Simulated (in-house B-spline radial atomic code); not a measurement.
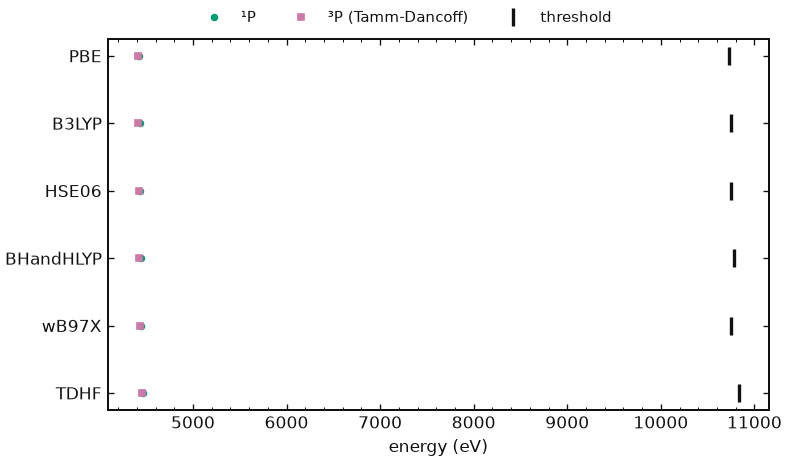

System: Sg⁷⁸⁺ in [Ar] 3d10. All runs are linear response, scalar-relativistic (spin-free X2C), without spin-orbit coupling, computed with an in-house B-spline radial code. The plot shows the lowest ¹P (full response) and ³P (Tamm-Dancoff) excitations, 3d→4p, by B3LYP, BHandHLYP, HSE06, PBE, TDHF and wB97X, with each method's ionisation threshold.

Q: How do the methods compare?

A: The ¹P energy runs from 4425 eV (PBE) to 4469 eV (TDHF), the ³P energy from 4409 eV (PBE) to 4451 eV (TDHF). The gap between the two (full singlet less Tamm-Dancoff triplet) is smallest for wB97X (15.6 eV) and largest for BHandHLYP (19.2 eV). The thresholds spread from 10.73 keV to 10.84 keV. Spin-orbit splitting, absent here, is large and would split and mix these terms.

Cost: 6 timed runs behind this needed 1.2 to 2 s of wall time each (median 1.7 s), on one thread of Arm Neoverse N1. The hosts were shared with other jobs, which can slow a run.
